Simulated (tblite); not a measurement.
C$_{4}$H$_{9}$PSi$_{2}$: geometry relaxation

C$_{4}$H$_{9}$PSi$_{2}$, SMILES C#CC1(C)[SiH2]P[SiH2]1, computed with GFN2-xTB geometry optimisation, gas phase (tblite 0.8.0).

It belongs to a series of runs on one base structure; here: constitutional isomer.

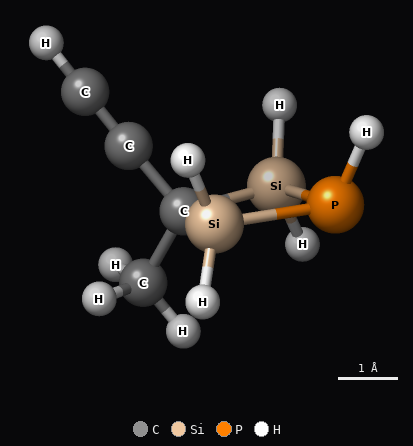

Fig. 1: The starting structure (ball-and-stick view, seen at a tilt). Bond lengths as drawn: C–C 1.20 to 1.53 Å, C–H 1.08 to 1.11 Å, C–Si 1.85 Å, H–P 1.48 Å, H–Si 1.46 to 1.49 Å and P–Si 2.20 to 2.21 Å.

## Input file
```
{"job": {"kind": "relax", "xc": "GFN2-xTB", "basis": "xTB"}, "charge": 0, "multiplicity": 1}
C     -1.240900     2.425300     0.141200
C     -0.832700     1.300500     0.041100
C     -0.299300    -0.071200    -0.078600
C     -1.475200    -0.973800    -0.439000
Si     1.091700    -0.095500    -1.300300
P      2.399500    -0.867600     0.287500
Si     0.557800    -0.585300     1.478000
H     -1.599700     3.439600     0.233200
H     -2.061300    -1.061000     0.505400
H     -1.150000    -1.969900    -0.758600
H     -2.049200    -0.454700    -1.239200
H      0.935300    -1.106900    -2.348000
H      1.477400     1.245500    -1.764900
H      3.439600     0.096800     0.699900
H      0.080800    -1.838800     2.080200
H      0.718400     0.526000     2.451000
```

The first line tells a small driver script what to run in tblite; the rest is the geometry in Å.

Launched with:
```bash
OMP_NUM_THREADS=1 python <driver script> task.json out
```

## What the program printed
```
step      E/eV     max force
  0    -517.45011    2.965
  1    -517.73000    2.113
  2    -517.69908    6.480
  3    -517.87505    0.742
  4    -517.91317    0.626
  5    -518.00286    0.418
  6    -518.01270    0.271
  7    -518.02280    0.255
  8    -518.02849    0.258
  9    -518.03541    0.217
 10    -518.03970    0.165
 11    -518.04273    0.144
 12    -518.04566    0.199
 13    -518.05024    0.286
 14    -518.05520    0.273
 15    -518.05885    0.159
 16    -518.06051    0.086
 17    -518.06129    0.069
 18    -518.06194    0.073
 19    -518.06262    0.070
 20    -518.06335    0.072
 21    -518.06424    0.082
 22    -518.06533    0.095
 23    -518.06652    0.104
 24    -518.06757    0.094
 25    -518.06828    0.069
 26    -518.06875    0.045
 27    -518.06910    0.044
 28    -518.06938    0.043
 29    -518.06969    0.055
 30    -518.07009    0.067
 31    -518.07058    0.056
 32    -518.07106    0.053
 33    -518.07145    0.050
 34    -518.07178    0.043
 35    -518.07210    0.045
 36    -518.07245    0.049
 37    -518.07284    0.064
 38    -518.07333    0.086
 39    -518.07387    0.080
 40    -518.07429    0.044
 41    -518.07449    0.036
 42    -518.07458    0.032
 43    -518.07466    0.027
 44    -518.07476    0.032
 45    -518.07483    0.021
 46    -518.07487    0.013
 47    -518.07489    0.015
 48    -518.07491    0.018
 49    -518.07494    0.018
 50    -518.07497    0.013
 51    -518.07498    0.008
```

## Trajectory as extended XYZ (Å, eV, eV/Å), 7 of the 52 frames kept, from step=0 to step=51
```
16
Properties=species:S:1:pos:R:3:forces:R:3 step=0 energy=-517.45011
C    -1.2409    2.4253    0.1412   -0.1920   0.6420   0.0710
C    -0.8327    1.3005    0.0411    0.2390  -0.4590   0.0640
C    -0.2993   -0.0712   -0.0786   -2.5260   1.5010  -0.3980
C    -1.4752   -0.9738   -0.4390   -0.5600   0.3920   0.3720
Si    1.0917   -0.0955   -1.3003    1.2750   0.6680  -1.3700
P     2.3995   -0.8676    0.2875    2.4130  -0.3600   0.6300
Si    0.5578   -0.5853    1.4780    0.9450   0.2090   1.9760
H    -1.5997    3.4396    0.2332    0.3210  -1.0240  -0.1070
H    -2.0613   -1.0610    0.5054   -0.1370  -0.1470  -0.9870
H    -1.1500   -1.9699   -0.7586   -0.1580   0.3010   0.0330
H    -2.0492   -0.4547   -1.2392    0.0840  -0.7400   0.5480
H     0.9353   -1.1069   -2.3480   -0.0070   0.0770  -0.0060
H     1.4774    1.2455   -1.7649   -0.1560  -0.1750  -0.1070
H     3.4396    0.0968    0.6999   -1.3350  -0.6970  -0.4580
H     0.0808   -1.8388    2.0802    0.0270   0.1510  -0.0880
H     0.7184    0.5260    2.4510   -0.2340  -0.3400  -0.1730
16
Properties=species:S:1:pos:R:3:forces:R:3 step=8 energy=-518.02849
C    -1.2408    2.4406    0.1457   -0.0750   0.2450   0.0330
C    -0.8363    1.3172    0.0570    0.1220  -0.1670   0.0070
C    -0.3330   -0.0231   -0.0715   -0.0080   0.0250   0.0100
C    -1.5009   -0.9520   -0.4236    0.0740  -0.0330  -0.0300
Si    1.1867   -0.0840   -1.2961   -0.1340  -0.0690   0.1710
P     2.5279   -0.9984    0.2997   -0.1460   0.0900  -0.0160
Si    0.6595   -0.5665    1.5150   -0.0320   0.0040  -0.1860
H    -1.6004    3.4235    0.2308   -0.0010  -0.0480  -0.0040
H    -2.1540   -1.0916    0.4360    0.0020   0.0200   0.0460
H    -1.1452   -1.9291   -0.7438    0.0550  -0.0270   0.0470
H    -2.1037   -0.5324   -1.2273    0.0590   0.0420  -0.0640
H     0.9537   -1.0743   -2.3476    0.0540   0.0290  -0.0650
H     1.4845    1.2539   -1.8084    0.0870  -0.0690   0.0000
H     3.2894    0.1024    0.6603   -0.1640   0.0150  -0.0610
H     0.1051   -1.7987    2.0727    0.0330  -0.0310   0.0680
H     0.6999    0.5213    2.4896    0.0740  -0.0240   0.0420
16
Properties=species:S:1:pos:R:3:forces:R:3 step=17 energy=-518.06129
C    -1.2410    2.4614    0.1583   -0.0180  -0.0070   0.0000
C    -0.8421    1.3341    0.0682    0.0170   0.0000   0.0040
C    -0.3432   -0.0075   -0.0594    0.0040   0.0020  -0.0180
C    -1.4929   -0.9490   -0.4230    0.0160  -0.0320  -0.0110
Si    1.1602   -0.1060   -1.2985    0.0220  -0.0200   0.0550
P     2.4911   -1.0134    0.2932    0.0090   0.0430  -0.0150
Si    0.6440   -0.5777    1.5202    0.0190  -0.0030  -0.0550
H    -1.6120    3.4397    0.2361    0.0130  -0.0080   0.0100
H    -2.1675   -1.0802    0.4222   -0.0350   0.0560  -0.0200
H    -1.1117   -1.9280   -0.7049    0.0230  -0.0480   0.0180
H    -2.0621   -0.5498   -1.2618    0.0010  -0.0070   0.0000
H     0.9779   -1.0572   -2.3949   -0.0620   0.0010  -0.0050
H     1.5499    1.2092   -1.8016    0.0160   0.0140   0.0090
H     3.1594    0.1503    0.6143    0.0040   0.0100  -0.0030
H     0.1276   -1.8106    2.1127   -0.0450  -0.0040   0.0110
H     0.7547    0.4936    2.5075    0.0150   0.0020   0.0180
16
Properties=species:S:1:pos:R:3:forces:R:3 step=26 energy=-518.06875
C    -1.2509    2.4519    0.1633    0.0290   0.0050   0.0090
C    -0.8379    1.3302    0.0674   -0.0080   0.0170   0.0150
C    -0.3387   -0.0097   -0.0622   -0.0120   0.0080  -0.0040
C    -1.4852   -0.9537   -0.4281   -0.0120  -0.0150   0.0030
Si    1.1609   -0.1099   -1.2994    0.0270  -0.0120   0.0330
P     2.5051   -1.0011    0.2914   -0.0230   0.0200  -0.0230
Si    0.6470   -0.5864    1.5144    0.0220   0.0090  -0.0180
H    -1.6039    3.4356    0.2511   -0.0200  -0.0040   0.0010
H    -2.1905   -1.0374    0.3974   -0.0210   0.0100   0.0140
H    -1.1047   -1.9475   -0.6568   -0.0020  -0.0230   0.0180
H    -2.0278   -0.5830   -1.2970    0.0360  -0.0010  -0.0260
H     0.9176   -1.0432   -2.3988    0.0030  -0.0100  -0.0090
H     1.5831    1.2015   -1.7848   -0.0080   0.0200  -0.0210
H     3.1370    0.1888    0.6018   -0.0060  -0.0310   0.0050
H     0.0946   -1.7984    2.1176   -0.0040  -0.0320  -0.0160
H     0.7868    0.4712    2.5112   -0.0030   0.0400   0.0210
16
Properties=species:S:1:pos:R:3:forces:R:3 step=34 energy=-518.07178
C    -1.2374    2.4566    0.1741   -0.0300  -0.0190   0.0000
C    -0.8408    1.3293    0.0736   -0.0120   0.0170  -0.0050
C    -0.3379   -0.0091   -0.0588   -0.0050   0.0130   0.0030
C    -1.4804   -0.9583   -0.4266   -0.0070   0.0130  -0.0040
Si    1.1575   -0.1046   -1.3005    0.0260  -0.0200   0.0270
P     2.5032   -1.0014    0.2853   -0.0310   0.0290   0.0050
Si    0.6493   -0.5819    1.5163    0.0300  -0.0140  -0.0200
H    -1.6145    3.4314    0.2613    0.0180   0.0060   0.0080
H    -2.2136   -1.0061    0.3778   -0.0070   0.0160  -0.0020
H    -1.1080   -1.9653   -0.6104    0.0240   0.0210   0.0250
H    -1.9850   -0.6092   -1.3265   -0.0090  -0.0120  -0.0200
H     0.8992   -1.0381   -2.3964    0.0140  -0.0100  -0.0130
H     1.5837    1.2037   -1.7932   -0.0180   0.0060  -0.0070
H     3.1332    0.1873    0.6029    0.0090  -0.0250  -0.0080
H     0.0887   -1.8027    2.0956    0.0110  -0.0080   0.0170
H     0.7950    0.4774    2.5140   -0.0130  -0.0130  -0.0060
16
Properties=species:S:1:pos:R:3:forces:R:3 step=42 energy=-518.07458
C    -1.2510    2.4578    0.1854    0.0010   0.0060  -0.0010
C    -0.8457    1.3346    0.0764    0.0080   0.0130  -0.0070
C    -0.3401   -0.0018   -0.0590    0.0070   0.0070   0.0060
C    -1.4780   -0.9545   -0.4270    0.0070  -0.0020   0.0010
Si    1.1555   -0.1023   -1.3009    0.0070  -0.0010   0.0010
P     2.4992   -1.0049    0.2806   -0.0120   0.0110  -0.0020
Si    0.6488   -0.5832    1.5130    0.0120  -0.0030  -0.0040
H    -1.6143    3.4372    0.2779   -0.0090   0.0040   0.0070
H    -2.2396   -0.9619    0.3521    0.0010   0.0000  -0.0050
H    -1.0970   -1.9671   -0.5483   -0.0260  -0.0180  -0.0060
H    -1.9476   -0.6461   -1.3605   -0.0010  -0.0100  -0.0010
H     0.9027   -1.0392   -2.3960    0.0060  -0.0090  -0.0020
H     1.5647    1.2065   -1.8061    0.0020   0.0100   0.0040
H     3.1465    0.1724    0.6015    0.0000  -0.0070  -0.0080
H     0.0989   -1.8125    2.0865    0.0040   0.0110   0.0140
H     0.7896    0.4740    2.5132   -0.0060  -0.0130   0.0020
16
Properties=species:S:1:pos:R:3:forces:R:3 step=51 energy=-518.07498
C    -1.2512    2.4588    0.1874   -0.0030  -0.0030   0.0010
C    -0.8453    1.3361    0.0744    0.0030   0.0010   0.0000
C    -0.3395   -0.0010   -0.0611    0.0020   0.0020   0.0080
C    -1.4777   -0.9545   -0.4281    0.0010   0.0020   0.0020
Si    1.1559   -0.1006   -1.3034    0.0030  -0.0040   0.0040
P     2.4982   -1.0054    0.2771    0.0000   0.0020   0.0000
Si    0.6502   -0.5829    1.5115   -0.0030   0.0020   0.0010
H    -1.6184    3.4366    0.2846    0.0010  -0.0050   0.0010
H    -2.2454   -0.9497    0.3447   -0.0060   0.0030   0.0040
H    -1.1037   -1.9714   -0.5350   -0.0020  -0.0060  -0.0040
H    -1.9390   -0.6559   -1.3686   -0.0030   0.0010  -0.0060
H     0.9061   -1.0414   -2.3961    0.0040   0.0010  -0.0060
H     1.5639    1.2103   -1.8050    0.0000   0.0000   0.0010
H     3.1488    0.1701    0.5967    0.0020  -0.0010  -0.0020
H     0.1017   -1.8092    2.0923    0.0010   0.0010   0.0000
H     0.7878    0.4690    2.5173    0.0010   0.0030  -0.0040
```

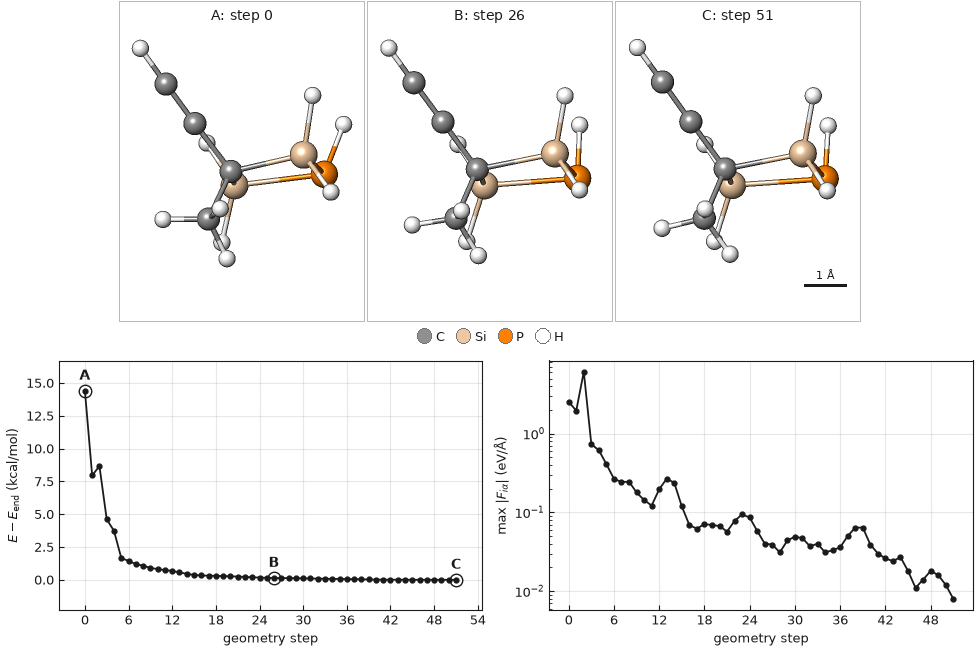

Fig. 2: Frames of the relaxation (ball-and-stick view, seen at a tilt) above the curves, on which the letters mark them (steps are counted from 0).

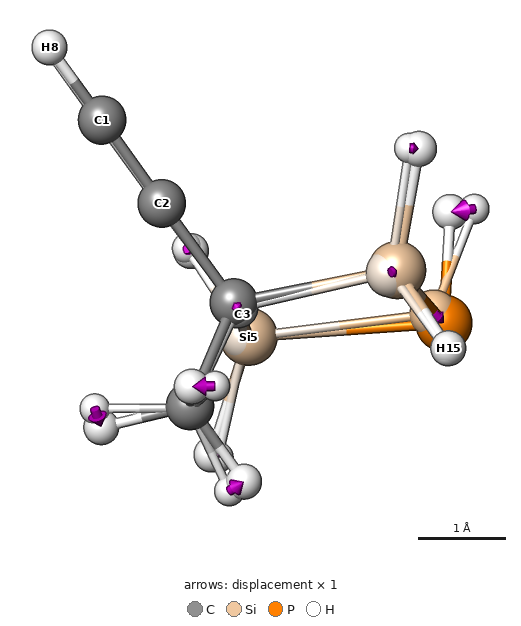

Fig. 3: Start (faint) and end (solid) with the displacements as pink arrows, at true length (ball-and-stick view, seen at a tilt). The two geometries are laid on each other by the best rigid fit. H14 moves most after the best rigid fit: 0.32 Å. Largest moves by element: H 0.32 Å, P 0.17 Å, Si 0.10 Å, C 0.08 Å. Distances before and after: P6–H14 1.477 → 1.381 Å, C3–Si5 1.851 → 1.947 Å, Si5–P6 2.197 → 2.262 Å, P6–Si7 2.211 → 2.262 Å. Among the angles that change: Si5–P6–H14 113.0° → 95.8°, Si7–P6–H14 110.7° → 95.7°, C3–C4–H9 104.6° → 110.6°. After 51 geometry steps the energy has fallen by 14.4 kcal/mol. The largest force component goes from 2.5 to 0.008 eV/Å. (Atoms are counted from 1 in the order of the input.)

## Results in brief

```csv
quantity,value
outcome,converged
total energy,−518.0750 eV
hardware,"1 CPU thread, shared host"
peak memory,0.18 GiB
```

The GFN2-xTB geometry optimisation behind this (16 atoms in its input) took 0.34 s of wall time on one thread of Arm Neoverse V2. The machine was shared with other jobs.
